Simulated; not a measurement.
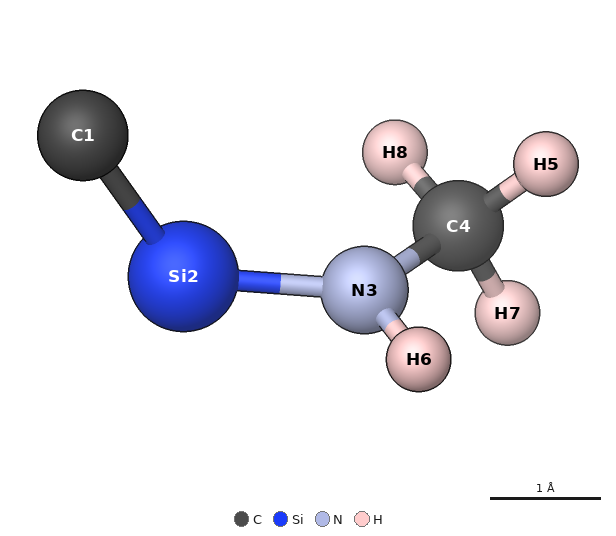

Numbered structure. The species has charge +1 and is a spin singlet. Computed geometry: PBE0-D4/def2-TZVP optimisation. No frequency run is at hand to confirm it as a minimum.

Give the bond lengths.

| bond | length (Å) |
| --- | --- |
| C1–Si2 | 1.796 |
| Si2–N3 | 1.659 |
| N3–C4 | 1.462 |
| N3–H6 | 1.019 |
| C4–H5 | 1.093 |
| C4–H7 | 1.093 |
| C4–H8 | 1.088 |

Cost: the PBE0-D4/def2-TZVP run behind this (8 atoms in its input) took 86 s of wall time on 2 threads of Arm Neoverse V1. The host was shared, so the time is rough. The program was a development build.
